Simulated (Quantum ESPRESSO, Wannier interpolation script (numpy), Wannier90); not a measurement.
# Berry curvature and Hall response of 1T MnS2 monolayer, part 2 of 2

Wanted: a Wannier model of 1T MnS2 monolayer with spin–orbit coupling, checked against the run, and its Hall response.

Quantum ESPRESSO and Wannier90; PBE with U = 4 eV on Mn, plane waves, spinors with spin–orbit coupling; Wannier interpolation.

So far. Step 3 (Relaxation): Over 10 geometries the lattice constant goes from 3.474 to 3.498 Å and the thickness between the outer atoms from 2.65 to 2.64 Å; the total force ends at 0.0022 eV/Å. Step 4 (The state with spin–orbit coupling): The run ends ferromagnetic, in the typed pattern.

## Step 8: Wannier90

Level of this step: PBE+U plane-wave DFT on spinors with spin-orbit coupling, PseudoDojo norm-conserving fully relativistic potentials; Wannier functions (Wannier90).

Wannier90 first disentangles the subspace, then fixes the gauge.

Contents of w.win:

```
num_wann = 28
num_bands = 94
exclude_bands = 1-8
dis_win_max = 19.69
dis_froz_max = 1.86
dis_num_iter = 200
dis_conv_tol = 1e-7
dis_mix_ratio = 0.8
num_iter = 200
conv_tol = 1e-6
conv_window = 4
num_print_cycles = 50
guiding_centres = true
spinors = true
spn_formatted = true
write_u_matrices = true
begin projections
f=0.000000,0.000000,0.500000:s;d
f=0.333333,0.666667,0.583340:s;p
f=0.666667,0.333333,0.416660:s;p
end projections
begin unit_cell_cart
ang
 3.49775480 0.00000000 0.00000000
 -1.74887740 3.02914451 0.00000000
 0.00000000 0.00000000 15.82000000
end unit_cell_cart
begin atoms_frac
Mn 0.00000000 0.00000000 0.50000000
S 0.33333333 0.66666667 0.58333986
S 0.66666667 0.33333333 0.41666014
end atoms_frac
mp_grid = 5 5 1
begin kpoints
 0.0000000000 0.0000000000 0.0000000000
 0.0000000000 0.2000000000 0.0000000000
 0.0000000000 0.4000000000 0.0000000000
 ... (the rest of the uniform mesh)
end kpoints
```

On the command line:

```console
$ OMP_NUM_THREADS=1 mpirun -n 4 wannier90.x w > wannier90.out
```

Log:

```text
[excerpt: banners, tables of k-points and intermediate centres left out]
                                    SYSTEM
                                    ------
                              Lattice Vectors (Ang)
                    a_1     3.497755   0.000000   0.000000
                    a_2    -1.748877   3.029145   0.000000
                    a_3     0.000000   0.000000  15.820000
                   Unit Cell Volume:     167.61614  (Ang^3)
                        Reciprocal-Space Vectors (Ang^-1)
                    b_1     1.796348   1.037122  -0.000000
                    b_2     0.000000   2.074244   0.000000
                    b_3     0.000000  -0.000000   0.397167
 *----------------------------------------------------------------------------*
 |   Site       Fractional Coordinate          Cartesian Coordinate (Ang)     |
 +----------------------------------------------------------------------------+
 | mn   1   0.00000   0.00000   0.50000   |    0.00000   0.00000   7.91000    |
 | s    1   0.33333   0.66667   0.58334   |   -0.00000   2.01943   9.22844    |
 | s    2   0.66667   0.33333   0.41666   |    1.74888   1.00971   6.59156    |
 *----------------------------------------------------------------------------*
                                ------------
                                K-POINT GRID
                                ------------
             Grid size =  5 x  5 x  1      Total points =   25
 *---------------------------------- MAIN ------------------------------------*
 |  Number of Wannier Functions               :                28             |
 |  Number of Objective Wannier Functions     :                28             |
[... cut ...]
[... further iterations ...]
    100    -0.983E-03     0.0405895037       30.5043215609       3.01  <-- CONV
    150    -0.558E-03     0.0436218370       30.4705202497       3.42  <-- CONV
    200    -0.134E-03     0.0149417360       30.4574666351       3.80  <-- CONV
 Final State
  WF centre and spread    1  ( -0.000000,  0.000000, -7.910000 )     2.27213918
  WF centre and spread    2  (  0.000000,  0.000000, -7.910000 )     2.45685442
  WF centre and spread    3  (  0.000000,  0.000000, -7.910000 )     0.56779172
  WF centre and spread    4  (  0.000000,  0.000000,  7.910000 )     0.94930056
  WF centre and spread    5  ( -0.000000,  0.000000, -7.910000 )     0.57884439
  WF centre and spread    6  ( -0.000000, -0.000000,  7.910000 )     0.77409938
  WF centre and spread    7  (  0.000000, -0.000000, -7.910000 )     0.57892942
  WF centre and spread    8  (  0.000000,  0.000000, -7.910000 )     0.77505603
  WF centre and spread    9  (  0.000000,  0.000000,  7.910000 )     0.57855381
  WF centre and spread   10  (  0.000000,  0.000000,  7.910000 )     0.99832818
  WF centre and spread   11  ( -0.000000,  0.000000, -7.910000 )     0.57830981
  WF centre and spread   12  ( -0.000000,  0.000000, -7.910000 )     0.99750626
  WF centre and spread   13  (  0.023444,  2.020904, -6.118107 )     1.16496323
  WF centre and spread   14  ( -0.041636,  2.043072, -6.113211 )     1.10849962
  WF centre and spread   15  (  0.062840,  1.552384, -6.802804 )     1.17896588
  WF centre and spread   16  ( -0.269390,  2.366938, -6.827505 )     1.11980645
  WF centre and spread   17  ( -0.446822,  2.190709, -6.780847 )     1.17995702
  WF centre and spread   18  (  0.464137,  2.081474, -6.751871 )     1.12302213
  WF centre and spread   19  (  0.359595,  2.313659, -6.818351 )     1.17946341
  WF centre and spread   20  ( -0.151366,  1.585422, -6.780153 )     1.12119896
  WF centre and spread   21  (  1.725434,  1.008240,  6.118107 )     1.16496324
  WF centre and spread   22  (  1.790514,  0.986073,  6.113211 )     1.10849963
  WF centre and spread   23  (  1.686038,  1.476761,  6.802804 )     1.17896586
  WF centre and spread   24  (  2.018266,  0.662206,  6.827506 )     1.11980645
  WF centre and spread   25  (  2.195699,  0.838435,  6.780847 )     1.17995702
  WF centre and spread   26  (  1.284740,  0.947672,  6.751870 )     1.12302221
  WF centre and spread   27  (  1.389282,  0.715486,  6.818351 )     1.17946340
  WF centre and spread   28  (  1.900244,  1.443722,  6.780153 )     1.12119896
  Sum of centres and spreads ( 13.991019, 24.233156,-31.640000 )    30.45746662
         Spreads (Ang^2)       Omega I      =    25.921268299
        ================       Omega D      =     0.009930405
                               Omega OD     =     4.526267931
    Final Spread (Ang^2)       Omega Total  =    30.457466635
 Writing checkpoint file w.chk... done
 *---------------------------------------------------------------------------*
 |                               PLOTTING                                    |
 *---------------------------------------------------------------------------*
 *===========================================================================*
 *===========================================================================*
 All done: wannier90 exiting
```

Read from the output:

| Item | Value |
| --- | --- |
| gauge-invariant spread | 25.92 Å² |
| diagonal spread | 0.009930 Å² |
| off-diagonal spread | 4.526 Å² |
| total spread | 30.46 Å² |

## Step 9: Check of the interpolation

Before any sum the model is held against the path.

Contents of w.win:

```
(the same file with)
geninterp = true
```

On the command line:

```console
$ OMP_NUM_THREADS=1 postw90.x w > geninterp.out
```

Log:

```text
[excerpt: banners, tables of k-points and intermediate centres left out]
                                    SYSTEM
                                    ------
                              Lattice Vectors (Ang)
                    a_1     3.497755   0.000000   0.000000
                    a_2    -1.748877   3.029145   0.000000
                    a_3     0.000000   0.000000  15.820000
                   Unit Cell Volume:     167.61614  (Ang^3)
                        Reciprocal-Space Vectors (Ang^-1)
                    b_1     1.796348   1.037122  -0.000000
                    b_2     0.000000   2.074244   0.000000
                    b_3     0.000000  -0.000000   0.397167
 *----------------------------------------------------------------------------*
 |   Site       Fractional Coordinate          Cartesian Coordinate (Ang)     |
 +----------------------------------------------------------------------------+
 | mn   1   0.00000   0.00000   0.50000   |    0.00000   0.00000   7.91000    |
 | s    1   0.33333   0.66667   0.58334   |   -0.00000   2.01943   9.22844    |
 | s    2   0.66667   0.33333   0.41666   |    1.74888   1.00971   6.59156    |
 *----------------------------------------------------------------------------*
 *-------------------------------- POSTW90 -----------------------------------*
 |  Number of Wannier Functions               :                28             |
 |  Number of electrons per state             :                 1             |
 |  Scissor shift applied to conduction bands :             0.000             |
 |  Number of valence bands                   :       not defined             |
 |  Fermi energy (eV)                         :             0.000             |
 |  Output verbosity (1=low, 5=high)          :                 1             |
[... cut ...]
 *----------------------------------------------------------------------------*
 *----------------------------------------------------------------------------*
 *------------------------Generic Band Interpolation--------------------------*
 |  Compute Properties at given k-points      :                 T             |
 |  Calculate band gradients                  :                 F             |
 |  Write data into a single file             :                 T             |
 *----------------------------------------------------------------------------*
 *---------------------------------- K-MESH ----------------------------------*
 +----------------------------------------------------------------------------+
 |                    Distance to Nearest-Neighbour Shells                    |
 |                    ------------------------------------                    |
 |          Shell             Distance (Ang^-1)          Multiplicity         |
 |          -----             -----------------          ------------         |
 +----------------------------------------------------------------------------+
 | The b-vectors are chosen automatically                                     |
 | The following shells are used:                       1,  2                 |
 +----------------------------------------------------------------------------+
 |                        Shell   # Nearest-Neighbours                        |
 |                        -----   --------------------                        |
 |                          1               2                                 |
 |                          2               6                                 |
 +----------------------------------------------------------------------------+
 | Completeness relation is fully satisfied [Eq. (B1), PRB 56, 12847 (1997)]  |
 +----------------------------------------------------------------------------+
 |                  b_k Vectors (Ang^-1) and Weights (Ang^2)                  |
 |                  ----------------------------------------                  |
 |            No.         b_k(x)      b_k(y)      b_k(z)        w_b           |
 |            ---        --------------------------------     --------        |
 +----------------------------------------------------------------------------+
 |                           b_k Directions (Ang^-1)                          |
 |                           -----------------------                          |
 |            No.           x           y           z                         |
 |            ---        --------------------------------                     |
 +----------------------------------------------------------------------------+
 Reading restart information from file w.chk :
 written on   at 01:14:30 ... done
 *---------------------------------------------------------------------------*
 |                      Generic Band Interpolation routines                  |
 *---------------------------------------------------------------------------*
 |                                All done.                                  |
 *---------------------------------------------------------------------------*
 *===========================================================================*
 *===========================================================================*
 All done: postw90 exiting
```

Wannier model against the run's bands. The electronic bands at the labelled points (eV, zero at the Fermi level; # counts the bands kept):

| point | #11 | #12 | #13 | #14 | #15 | #16 | #17 | #18 |
| --- | --- | --- | --- | --- | --- | --- | --- | --- |
| Γ | -0.59 | -0.52 | -0.15 | -0.08 | 1.21 | 1.25 | 2.15 | 2.19 |
| M | -2.17 | -2.13 | -1.87 | -1.77 | 0.67 | 1.00 | 1.94 | 2.74 |
| K | -2.55 | -2.55 | -2.14 | -2.13 | 0.29 | 0.30 | 2.73 | 2.81 |
| Γ | -0.59 | -0.52 | -0.15 | -0.08 | 1.21 | 1.25 | 2.15 | 2.19 |

The same for DFT:

| point | #11 | #12 | #13 | #14 | #15 | #16 | #17 | #18 |
| --- | --- | --- | --- | --- | --- | --- | --- | --- |
| Γ | -0.59 | -0.52 | -0.15 | -0.08 | 1.21 | 1.25 | 2.15 | 2.19 |
| M | -2.18 | -2.14 | -1.89 | -1.77 | 0.67 | 1.00 | 1.94 | 2.75 |
| K | -2.55 | -2.55 | -2.14 | -2.14 | 0.29 | 0.30 | 2.71 | 2.80 |
| Γ | -0.59 | -0.52 | -0.15 | -0.08 | 1.21 | 1.25 | 2.15 | 2.19 |

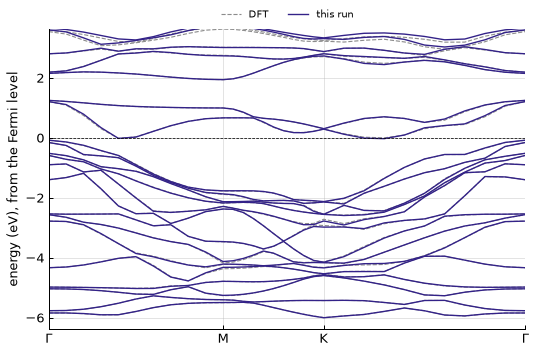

Electronic bands along the path; dashed: DFT.

Read from the output:

```
miss along the path near the Fermi energy, r.m.s.  : 0.0108 eV
miss along the path near the Fermi energy, largest : 0.0443 eV
```

## Step 10: Berry-phase sums

The Berry curvature peaks sharply where spin–orbit coupling splits states near the Fermi energy, so the sum is repeated on finer meshes, and a temperature smooths the occupation step.

A script takes Wannier90's subspace and gauge as they are, with no iterations of its own, and reads the exact spin matrices. Pairs of states closer than 0.02 eV are damped in the spin and orbital sums (the key broadening serves the optics alone). Meshes are rounded to multiples of the Wannier mesh, and the results are averaged over the point group, which imposes its zeros and equalities. The cell holds 15.8 Å along the normal, vacuum included. Logs give S/cm of that cell; tables and results give the sheet's conductance, and components with a current or field along the normal have no meaning. The axis is that of the majority spin, which the programs print as a positive magnetization.

Contents of berry.in:

```
seed = w
model = wannier90
reduce_mesh = true
fermi_energy = -1.22311
temperature = 300
threads = 4
moments = 0.000 0.000 3.686  0.000 -0.000 -0.353  0.000 -0.000 -0.353
meshes = 55 55 1  115 115 1  175 175 1
outer_window = -15.38 19.69
frozen_window = -15.38 1.86
broadening = 0.05
plane = -0.5 -0.5 -0.0  1 0 0  0 1 0
plane_points = 61
filled_bands = 19
```

On the command line:

```console
$ python berry.py berry.in
```

Log:

```text
Wannier interpolation of Berry-phase quantities

 bands 94, functions 28, k-points 25 (5 5 1), neighbours 8
 states in the outer window: 78 to 92; frozen: 24 to 24
 subspace: Omega_I = 25.9213 A^2 [...]; least singular value of the projections 3.89e-01; [...]; share on the trial orbitals 0.9754
 total spread 30.4575 A^2
   n      centre (A)                     spread (A^2)
   1    0.0000    0.0000    7.9100     2.2721
   2    0.0000    0.0000    7.9100     2.4569
   3    0.0000    0.0000    7.9100     0.5678
   4    0.0000    0.0000    7.9100     0.9493
   5    0.0000    0.0000    7.9100     0.5788
   6    0.0000    0.0000    7.9100     0.7741
[...]
sums are averaged over 12 operations of the point group (6 with time reversal)
 model ready after 1 s

 anomalous Hall conductivity at the Fermi level (S/cm)
   mesh            T = 0: yz          zx          xy    |  T: yz          zx          xy       seconds   points summed
   55   55    1          0.0         0.0        -3.3  |         0.0         0.0        -4.8       1.3      3025
  115  115    1          0.0         0.0        -3.8  |         0.0         0.0        -4.9       0.6      1400
  175  175    1          0.0         0.0        -3.8  |         0.0         0.0        -4.9       1.5      3000
 mesh 55 55 1: spin Hall z:xy x:yz y:zx       2.7      -1.3      -1.1; orbital    -297.5    -130.8    -156.3; Nernst   0.000   0.000  -0.018
 mesh 115 115 1: spin Hall z:xy x:yz y:zx       2.7      -1.3      -1.1; orbital    -297.2    -130.8    -156.2; Nernst   0.000   0.000  -0.017
 mesh 175 175 1: spin Hall z:xy x:yz y:zx       2.7      -1.3      -1.1; orbital    -297.3    -130.8    -156.3; Nernst   0.000   0.000  -0.018
 largest part removed by the averaging on the shifted mesh 55 55 1 (noise of model and mesh): ahc 0, shc 0, ohc 3

 at the Fermi level, T = 300 K: states below 19.046, density of states 0.887 /eV a cell
 anomalous Nernst conductivity yz zx xy (A/(m K)):     0.000     0.000    -0.018
 plasma energies xx yy zz (eV):    0.956    0.956    0.000
 spin moment of the model (muB):    0.000    0.000    3.045
 orbital moment about the atoms (muB):   0.0000   0.0000   0.0045
 spin Hall conductivity ((hbar/e) S/cm); rows current, columns field
   x         0.2        0.0        0.0
             0.0       -0.2       -1.3
             0.0        1.1        0.0
   y         0.0       -0.2        1.3
            -0.2        0.0        0.0
            -1.1        0.0        0.0
   z         0.0        2.7        0.0
            -2.7        0.0        0.0
             0.0        0.0        0.0
 orbital (atom-centred) Hall conductivity ((hbar/e) S/cm); rows current, columns field
   x        20.9        0.0        0.0
             0.0      -20.9     -130.8
             0.0      156.3        0.0
   y         0.0      -20.9      130.8
           -20.9        0.0        0.0
          -156.3        0.0        0.0
   z         0.0     -297.3        0.0
           297.3        0.0        0.0
             0.0        0.0        0.0
[...]
curvature map on 61 x 61 points: largest |Omega| x y z (A^2)        0.2        0.2        1.8

 hybrid Wannier centres of the lowest 19 bands of the model
   normal  place   least direct gap (eV)   Chern number
   b3      0.0          0.570                  0

 done after 7 s
```

Elapsed: 7.5 s, on 4 threads; peak memory 0.19 GiB; 16 s of CPU time.

The coarse mesh showed a gap, so the Fermi energy was left as typed; on the dense mesh the bands cross it and the electron count is off, so these sums are not taken as properties.

This step gave:

```
least singular value of the projections            : 0.3888
miss along the path near the Fermi energy, r.m.s.  : 0.0108 eV
miss along the path near the Fermi energy, largest : 0.0443 eV
```

## Step 11: Summary of results

| Quantity | Value |
| --- | --- |
| Hall conductivities | none obtained |

What this shows: No Hall value is taken from this chain: the electron count at the typed Fermi energy is off, as told above.

[Logs and program files are shortened in this print: banners, set-up blocks, solver, clock and traceback lines can be left out without a mark of their own.]

[Logs are printed without paths, hosts, clocks, repeated set-up lines and the standing remarks that a program may print on its own settings, such as how far it seeks lower states.]

[Hosts, paths, dates, database ids (printed as entryN), source tags and the programs' standing remarks are cut or masked in the printed files.]

[Where a cell is said to come from a database of computed structures, the database is the Materials Project.]

[Lattice constants of own cells that a recipe calls measured were typed without a cited source.]

[This study's Quantum ESPRESSO runs used version 7.5.]
